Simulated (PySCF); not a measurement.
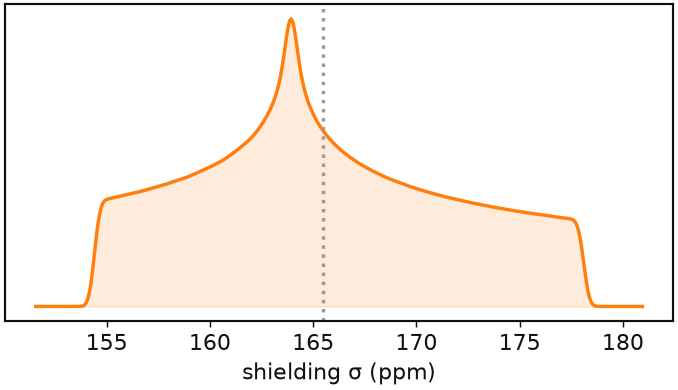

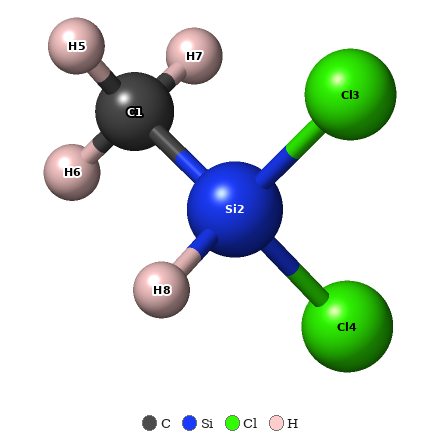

Static powder pattern (¹³C) from GIAO shielding tensors of CH₄Cl₂Si (methyldichlorosilane), SMILES C[SiH](Cl)Cl, WP04/pcSseg-1 (IEF-PCM chloroform) in PySCF, at a PBE0-D3(BJ)/def2-SVP geometry (no frequency check); absolute shielding, one fixed geometry of the isolated molecule without any motion, no dipolar terms. The dotted line is the isotropic value; skew is 3(σiso − σ22)/span.

Q: The pattern belongs to C1. Give the principal values, span and skew.

A: C1: σ11, σ22, σ33 = 154, 164, 178 ppm, isotropic 165, span 24 ppm, skew 0.20.

Cost: the WP04/pcSseg-1 NMR shielding run behind this (8 atoms in its input) took 3.9 s of wall time on one thread of Intel Xeon 6975P-C, with a peak memory of 0.51 GiB. The host was shared with other jobs, which can slow a run.
